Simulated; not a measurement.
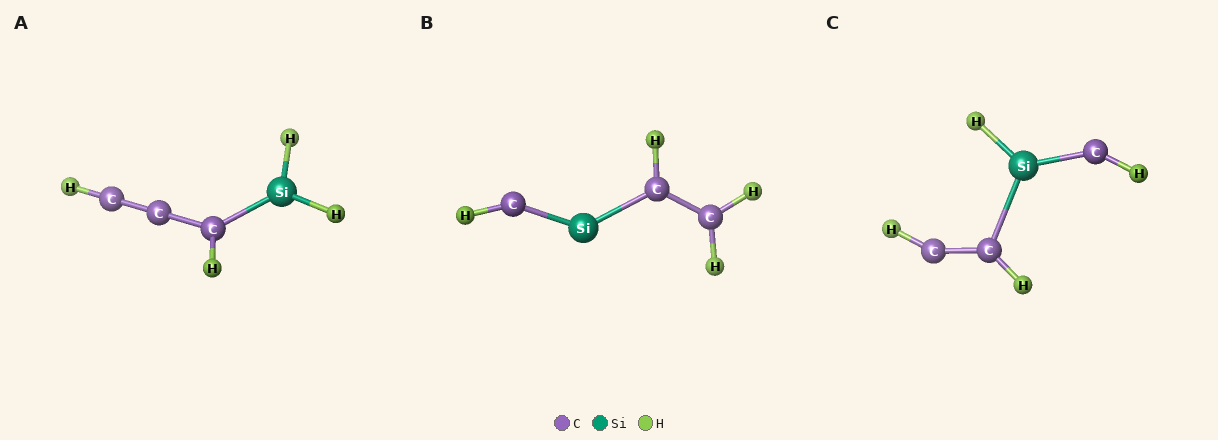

3 stationary structures of one formula. Geometries: PBE-D4/def2-SVP. Electronic energies: PBE-D4/def2-SVP, without zero-point energy. No frequency run is at hand to confirm each as a minimum. Each is one conformer, not always the lowest.

**Rank them by energy, lowest first.**

A is lowest (Cs); B lies 24.9 kcal/mol above it (Cs), C lies 71.7 kcal/mol above it (Cs).

Run times: 3 timed runs behind this (inputs of 8 atoms) took 6.5 to 31 s of wall time each, on 2 threads of Arm Neoverse V1. The hosts were shared with other jobs. The program was a development build.
